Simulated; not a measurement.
# BRu4: further runs on a relaxed guess

The task, for BRu4: see whether it has a gap, which orbitals make up the states near it and how charge is shared.

Program: an electronic-structure code. Level of theory: DFT PBE, scalar-relativistic, plane waves, PAW. These are calculated values, not measurements.

1 further run of the same task is left out (set aside as unsound or not needed).

**1. Starting point**

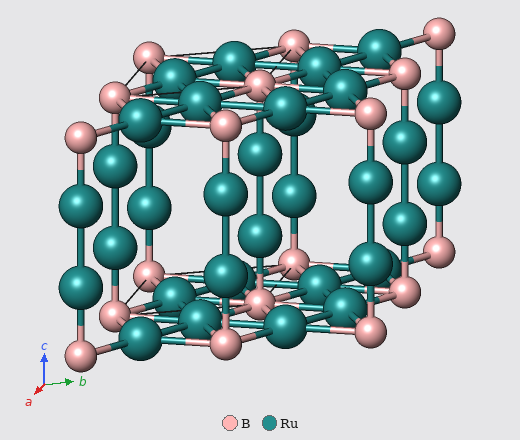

Start, viewed slightly off an axis; boron pink, ruthenium teal. 2×2×1 cells are drawn. Atoms on the faces are drawn again on the opposite ones.

As a file:

```
B Ru
1.0
     4.07600    0.00000    0.00000
    -2.03800    3.52992    0.00000
     0.00000    0.00000    6.10406
B Ru
1 4
Cartesian
  0.0000 0.0000 0.0000
  0.0000 0.0000 4.1936
  0.0000 0.0000 1.9105
  0.0000 2.3533 0.0000
  2.0380 1.1766 0.0000
```

It is the end of an earlier relaxation with the same method, from a generated guess; it needn't be the stable form of this composition. At a tolerance of 0.05 Å it has space group P6/mmm (No. 191); it has 17.57 Å³/atom, an uncorrected energy of +1.24 eV/atom over the elements.

**2. Static run: bands, density of states and charges**

input.yaml reads:

```yaml
crystal:
  lattice:
    - [4.0760039437, 0.0, 0.0]
    - [-2.0380019718, 3.5299229612, 0.0]
    - [0.0, 0.0, 6.1040607623]
  atoms:
    - { symbol: B, position: [0.0, 0.0, 0.0] }
    - { symbol: Ru, position: [0.0, 0.0, 0.6870152976] }
    - { symbol: Ru, position: [0.0, 0.0, 0.3129847024] }
    - { symbol: Ru, position: [0.3333333333, 0.6666666667, 0.0] }
    - { symbol: Ru, position: [0.6666666667, 0.3333333333, 0.0] }
basis:
  ecutwfc: 420
kpoints:
  mp_grid: { grid: [12, 12, 6] }
  band_path:
    path:
      - [[0.0, 0.0, 0.0], [0.5, 0.0, 0.0], [0.33333333, 0.33333333, 0.0], [0.0, 0.0, 0.0], [0.0, 0.0, 0.5], [0.5, 0.0, 0.5], [0.33333333, 0.33333333, 0.5], [0.0, 0.0, 0.5]]
      - [[0.5, 0.0, 0.5], [0.5, 0.0, 0.0]]
      - [[0.33333333, 0.33333333, 0.5], [0.33333333, 0.33333333, 0.0]]
    npoints: 14
hamiltonian:
  xc: pbe
scf:
  occupations: { method: gaussian, width: 0.1 }
  n_extra_bands: 12
output:
  forces: true
  stress: true
  eigenvalues: true
  populations: true
  dos: { projected: true, de: 0.02, nscf_kmesh: { grid: [15, 15, 8] } }
  bader: true
  write_density: true
  write_potential: true
  elf: true
  volumetric_format: npy
```

On the command line:

```sh
> dft run input.yaml --threads 1 --pin off --max-ram 2560MiB --backend cpu --events-out ev --progress --plain --runs-dir out
```

Output (excerpt; [...] marks lines left out):

```text
Warning: RAYON_NUM_THREADS=1 ignored (pool sized by the plan → 1); use --threads N
scf.n_extra_bands = 12 over 34 filled bands (N_el = 67.0): the run solves 46 bands
[...]
Pseudopotentials: kind: paw
Pseudopotential: B, paw, valence charge 3, recommended cutoff 420 eV (normal), B.paw
Pseudopotential: Ru, paw, valence charge 16, recommended cutoff 420 eV (normal), Ru.paw
Functional definition: PBE
[...]
Crystal: 5 atoms, lattice volume = 87.825 Å³
Basis set: ecut = 420 eV, 1725 PW (Γ), exchange–correlation on 60×60×90 points (8 copies of the dense FFT grid, shifted against one another)
Bands: 46, of which v1, the nominal top of the filled ones, is band 34 counted from 1 (33 counted from 0)
Symmetry: 24 space group operations
Space group: P6/mmm (ITA 191), of the structure as read, at distance tolerance 4.4e-5 Å
k-points: 76 of 864
[...]
SCF iter   1: F=—  HF=-23664.485647 eV  |F-HF|=—  |Δ(HF+E_count)|=         —  Δρ=1.21e-2  dr2=1.24e-1  ethr=1.77e-3  ⟨swp⟩=5.9  Hψ=13099  notcnv=0  defer=45
[...]
SCF iter   7: F=-23664.482696 eV  HF=-23664.482696 eV  |F-HF|=3.84e-9  |Δ(HF+E_count)|=   5.44e-8  Δρ=3.74e-6  dr2=6.25e-9  ethr=1.49e-10  ⟨swp⟩=14.6  Hψ=25364  notcnv=0
[...]
NSCF: frozen V_eff on 129 k-points
NSCF: frozen V_eff on 135 k-points
SCF converged after 7 iterations
Free energy (F): -23664.482696 eV
[...]
E sigma→0 (E₀):  -23664.462480 eV
Entropy (-TS):   -0.040433 eV (-8.087 meV/atom)
Fermi energy:    14.041335 eV
[...]
--- Forces (eV/Å), atoms counted from 1 ---
  atom   1  B      0.00000000    -0.00000000     0.00000000
  atom   2  Ru     0.00000000     0.00000000    -0.00619486
  atom   3  Ru    -0.00000000    -0.00000000     0.00619486
  atom   4  Ru    -0.00000000    -0.00000000     0.00000000
  atom   5  Ru     0.00000000     0.00000000    -0.00000000
[...]
--- Stress (GPa, compression-positive) ---
        0.005605       0.000000       0.000000
        0.000000       0.005605       0.000000
        0.000000       0.000000      -0.012979
  P = ⅓ Tr σ = -0.0006 GPa (-0.006 kbar)
--- Band table (eV; the first three rows and the last of 76) ---
[...]
--- Löwdin populations: 5 sites ---
  site symbol       q [e]
     0      B      3.7189
     1     Ru     15.8442
     2     Ru     15.8442
     3     Ru     15.6558
     4     Ru     15.6558
  spilling = 0.004196 (of n_electrons = 67.000000)
--- Bader charges: 5 sites ---
  site symbol  charge [e]  shift [e]
     0      B     -0.0323     0.0077
     1     Ru     -0.0729     0.0038
     2     Ru     -0.0729     0.0038
     3     Ru      0.0891     0.0000
     4     Ru      0.0891     0.0000
  estimated error of the sums over rays = 5.1e-4 e
```

It took 1.8 min on 1 thread of Intel Xeon at 2.70GHz, shared host; peak memory 0.61 GiB.

Site by site:

| atom | Löwdin electrons | Bader charge (e) | Bader volume (Å³) |
| --- | --- | --- | --- |
| B1 | 3.72 | -0.03 | 6.3 |
| Ru2 | 15.84 | -0.07 | 24.2 |
| Ru3 | 15.84 | -0.07 | 24.2 |
| Ru4 | 15.66 | +0.09 | 16.6 |
| Ru5 | 15.66 | +0.09 | 16.6 |

The Löwdin counts miss 0.28 of the 67 electrons, which the atomic orbitals do not span, so they are no charges.

bands.tsv at the labelled points (eV, zero at the Fermi level; the bands nearest the Fermi level):

```tsv
point	band 30	band 31	band 32	band 33	band 34	band 35	band 36	band 37
Γ	-1.78	-1.78	-1.55	-1.55	-0.23	-0.05	-0.05	0.29
M	-1.24	-0.89	-0.81	0.23	0.37	0.45	0.45	0.80
K	-1.23	-1.23	-0.79	-0.79	0.09	0.09	0.48	0.60
Γ	-1.78	-1.78	-1.55	-1.55	-0.23	-0.05	-0.05	0.29
A	-0.89	-0.89	-0.70	-0.70	-0.21	-0.20	-0.20	0.72
L	-1.70	-1.27	-0.86	0.16	0.17	0.61	0.63	0.64
H	-2.09	-1.36	-1.36	0.22	0.22	0.38	0.48	1.75
A	-0.89	-0.89	-0.70	-0.70	-0.21	-0.20	-0.20	0.72
L	-1.70	-1.27	-0.86	0.16	0.17	0.61	0.63	0.64
M	-1.24	-0.89	-0.81	0.23	0.37	0.45	0.45	0.80
H	-2.09	-1.36	-1.36	0.22	0.22	0.38	0.48	1.75
K	-1.23	-1.23	-0.79	-0.79	0.09	0.09	0.48	0.60
```

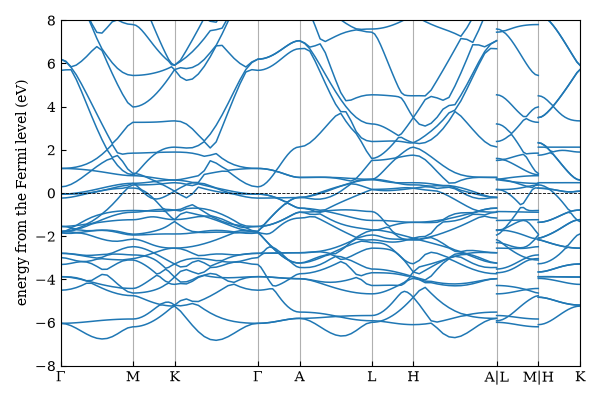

Bands along the path. Deeper bands lie below the window drawn.

Counts of states by energy window (eV from the Fermi level), total and by projection:

| from | to | total | B 2p | Ru 5s | Ru 4d |
| --- | --- | --- | --- | --- | --- |
| -8 | -7 | 0.00 | 0.00 | 0.00 | 0.00 |
| -7 | -6 | 1.73 | 0.49 | 0.17 | 1.03 |
| -6 | -5 | 3.48 | 0.88 | 0.16 | 2.37 |
| -5 | -4 | 3.79 | 0.22 | 0.20 | 3.30 |
| -4 | -3 | 5.50 | 0.21 | 0.47 | 4.69 |
| -3 | -2 | 7.10 | 0.24 | 0.49 | 6.17 |
| -2 | -1 | 6.60 | 0.23 | 0.21 | 6.01 |
| -1 | 0 | 4.80 | 0.14 | 0.17 | 4.37 |
| 0 | 1 | 7.32 | 0.08 | 0.39 | 6.72 |
| 1 | 2 | 2.88 | 0.20 | 0.83 | 1.58 |
| 2 | 3 | 2.10 | 0.46 | 0.35 | 0.98 |
| 3 | 4 | 1.97 | 0.57 | 0.26 | 0.57 |
| 4 | 5 | 1.53 | 0.52 | 0.09 | 0.31 |
| 5 | 6 | 1.07 | 0.21 | 0.05 | 0.14 |

A further 34 or so states lie below the table's range.

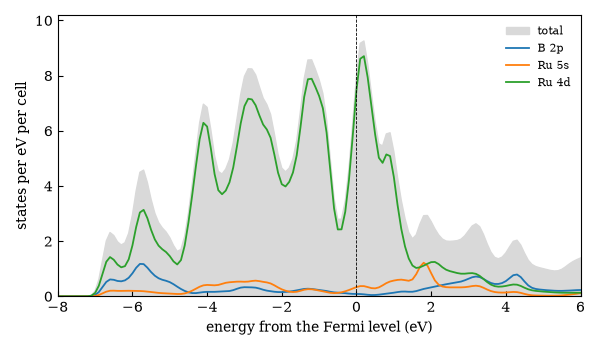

Total and projected density of states, smoothed over about 0.40 eV.

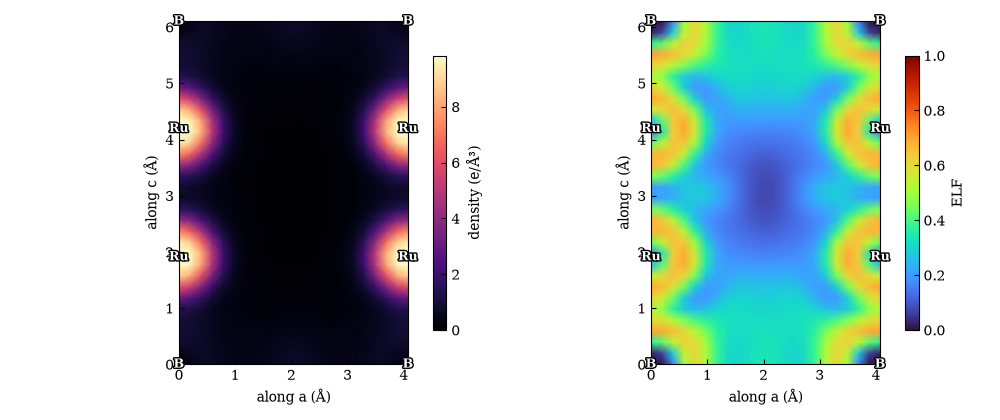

Density (left) and ELF (right) in a lattice plane of the grid's cell (edges 4.08 and 6.10 Å, at 0.000 of the third edge), which holds B and Ru. Only atoms in the plane are labelled. Both are smooth fields of the valence electrons: close to the nuclei they are not physical.

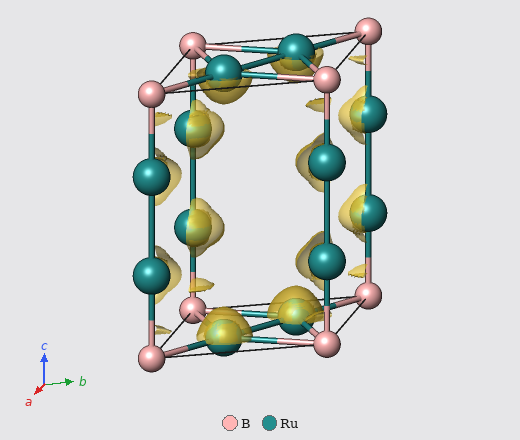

Surface of ELF = 0.64, drawn in one cell.

Outside the cores ELF peaks at 0.70 in the shell around B, 0.6 Å from B.

**3. A further run, with the input changed**

input.yaml reads:

```yaml
crystal:
  lattice:
    - [4.0760039437, 0.0, 0.0]
    - [-2.0380019718, 3.5299229612, 0.0]
    - [0.0, 0.0, 6.1040607623]
  atoms:
    - { symbol: B, position: [0.0, 0.0, 0.0] }
    - { symbol: Ru, position: [0.0, 0.0, 0.6870152976] }
    - { symbol: Ru, position: [0.0, 0.0, 0.3129847024] }
    - { symbol: Ru, position: [0.3333333333, 0.6666666667, 0.0] }
    - { symbol: Ru, position: [0.6666666667, 0.3333333333, 0.0] }
basis:
  ecutwfc: 420
kpoints:
  mp_grid: { grid: [12, 12, 6] }
hamiltonian:
  xc: pbe
scf:
  max_iter: 80
output:
  forces: true
  eigenvalues: true
  stress: true
```

On the command line:

```sh
> dft run input.yaml --threads 1 --pin off --max-ram 2560MiB --backend cpu --events-out ev --progress --plain --runs-dir out
```

Output:

```text
Error: YAML parse error: `scf.occupations.method` is required: fixed only where the cell keeps a band gap throughout the run, explicit beside scf.occupations.values (under evaluate: without them), else a smearing such as fermi_dirac (scf.occupations.width is optional; its entry in the input reference gives the default)
```

Wall time 0.04 s (1 thread of Intel Xeon at 2.70GHz, shared host); peak memory 0.027 GiB.

**4. What went wrong**

The program refused the input before any cycle. The line that matters: «`scf.occupations.method` is required: fixed only where the cell keeps a band gap throughout the run, explicit beside scf.occupations.values (under evaluate: without them) ...»

Look at the input: scf.occupations.method is missing; scf.occupations.width is missing. A block that this kind of run needs isn't there.

Remedy: set scf.occupations.method to gaussian and scf.occupations.width to 0.1.

**5. What came out**

| quantity | value |
| --- | --- |
| gap | none (metal) |
| states at the Fermi level | 8.13 per eV per cell |
| Bader charges | B -0.03, Ru -0.07 to +0.09 e |

In words: Bands cross the Fermi level: a metal at this level of theory. Of the projected weight within 0.25 eV of the Fermi level, the largest part is Ru 4d (94 %). Charge transfer between the atoms is small (Bader charges up to 0.1 e).
